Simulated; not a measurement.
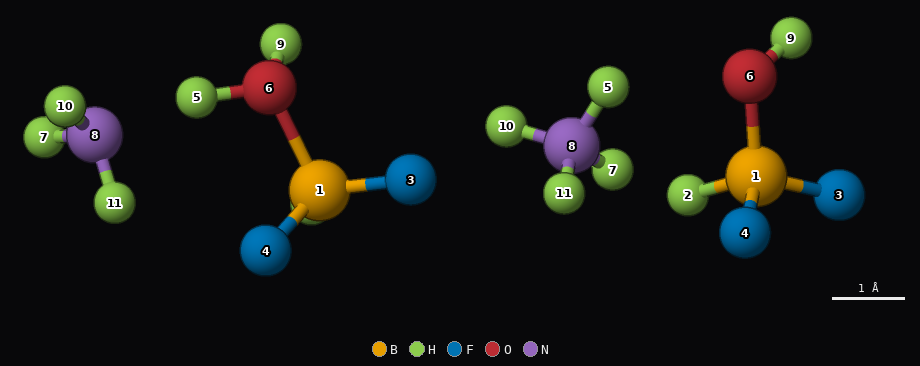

Two geometries of BNH6OF2 (started from a transition state, displaced along its imaginary mode), drawn at one scale. One is the start of a relaxation, the other its converged end. A ball-and-stick model, seen at a tilt.

These are results of an electronic-structure code, RKS PBE0-D4/def2-TZVP, not measurements. (force threshold 0.005 eV/Å; at most 200 steps)

Which geometry has the lower energy?

The left one is the relaxed one. The atom that moves furthest after the best rigid fit is H7 (1.59 Å). By element the largest moves are H 1.59 Å, F 1.20 Å, B 0.38 Å, O 0.38 Å, N 0.30 Å. Some distances before and after: H5–O6 2.072 → 1.039 Å, H5–N8 1.037 → 1.570 Å, B1–O6 1.475 → 1.632 Å, H7–N8 0.915 → 1.012 Å. New bonds form, among them: H5–O6 (2.07 → 1.04 Å). Bonds break, among them: H5–N8 (1.04 → 1.57 Å). Among the angles between lasting bonds that change: F3–B1–O6 112.7° → 104.7°, H2–B1–F4 106.9° → 114.2°, H2–B1–F3 108.1° → 115.0°. Among other motions, groups turn about B1–O6 by about 60°. Over 29 accepted moves (31 points after the start) the energy falls by 105.5 kJ/mol. The largest force component goes from 6.8 to 0.0028 eV/Å. The line search rejected the trial steps at points 11, 18 of the run, counted from 0. Cost: 2.6 min on 4 threads of Intel Xeon @ 2.50GHz, on a shared host.
